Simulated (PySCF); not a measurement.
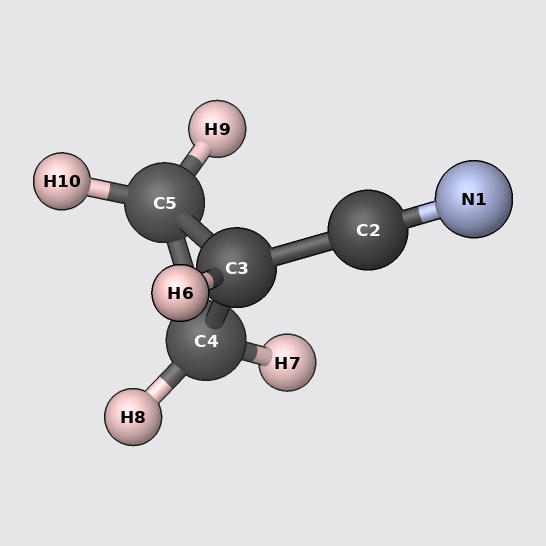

The geometry was computed by an optimisation with PBE0-D3(BJ)/def2-SVP. No frequency run is at hand to confirm it as a minimum. Electric field gradients from the ground-state density, B3LYP/pcJ-1 (PySCF 2.14.0), non-relativistic apart from any core potentials.

Give the largest field-gradient component, the quadrupole coupling constant and the asymmetry for 14N at N1 (Q = 20.44 mb), 2H at H6 (Q = 2.86 mb), 2H at H7 (Q = 2.86 mb), 2H at H8 (Q = 2.86 mb).

| atom | V_zz (a.u.) | e²qQ/h (MHz) | η |
| --- | --- | --- | --- |
| N1 | −0.921 | −4.42 | 0.18 |
| H6 | 0.287 | 0.193 | 0.13 |
| H7 | 0.291 | 0.195 | 0.08 |
| H8 | 0.293 | 0.197 | 0.08 |

Timing: the B3LYP/pcJ-1 indirect spin-spin coupling run behind this (10 atoms in its input) took 12 s of wall time on one thread (processor not recorded).
